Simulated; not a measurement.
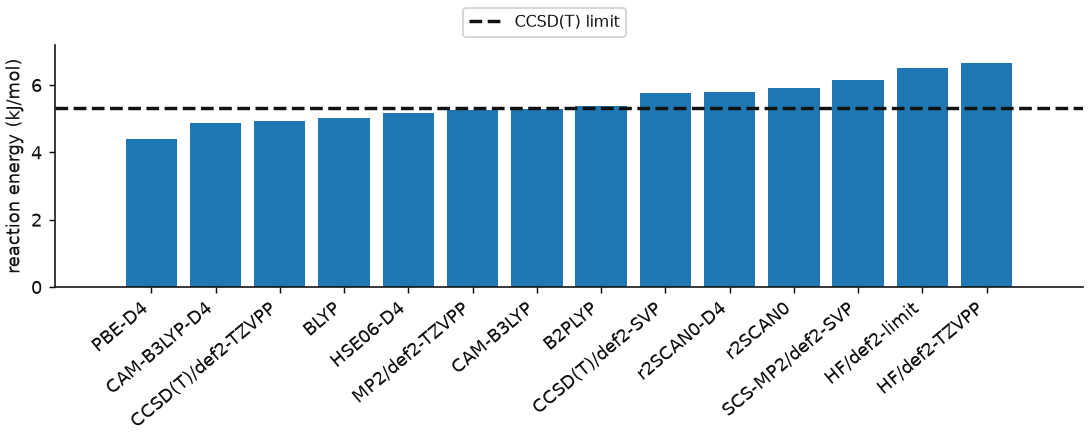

Electronic reaction energy of CH₃FSSi (F[SiH]1CS1) + CH₅ClSi₂ (Cl[SiH]1C[SiH2]1) → CH₄SSi (C1[SiH2]S1) + CH₄ClFSi₂ (F[Si]1(Cl)C[SiH2]1) (SMILES in brackets) at several levels (functionals in def2-TZVPP unless a basis is named), isolated molecules at PBE0-D4 triple-zeta geometries, minima by their frequencies, no zero-point or thermal terms. The line is frozen-core CCSD(T) at the basis limit (MP2 extrapolated from triple and quadruple zeta, plus CCSD(T) less MP2 in a smaller set). B2PLYP holds a correlation term that converges slowly with the basis, so part of the distance to the limit is basis error. No dispersion term is added to BLYP, CAM-B3LYP, B2PLYP and r2SCAN0. The distance of CCSD(T)/def2-TZVPP, MP2/def2-TZVPP, CCSD(T)/def2-SVP and SCS-MP2/def2-SVP to the limit includes basis error.

Which level comes closest to the line (CCSD(T) limit), and which misses most?

Closest CAM-B3LYP (5.3 kJ/mol), B2PLYP (5.4 kJ/mol) and MP2/def2-TZVPP (5.3 kJ/mol), against 5.3 kJ/mol; farthest HF/def2-TZVPP (6.6 kJ/mol).

Give the values.

| level | kJ/mol | less CCSD(T) limit |
| --- | --- | --- |
| PBE-D4 | 4.4 | −0.9 |
| CAM-B3LYP-D4 | 4.9 | −0.4 |
| CCSD(T)/def2-TZVPP | 4.9 | −0.4 |
| BLYP | 5.0 | −0.3 |
| HSE06-D4 | 5.2 | −0.2 |
| MP2/def2-TZVPP | 5.3 | −0.1 |
| CAM-B3LYP | 5.3 | −0.1 |
| B2PLYP | 5.4 | 0.1 |
| CCSD(T)/def2-SVP | 5.8 | 0.4 |
| r2SCAN0-D4 | 5.8 | 0.5 |
| r2SCAN0 | 5.9 | 0.6 |
| SCS-MP2/def2-SVP | 6.2 | 0.8 |
| HF/def2-limit | 6.5 | 1.2 |
| HF/def2-TZVPP | 6.6 | 1.3 |
| CCSD(T) limit | 5.3 | 0.0 |
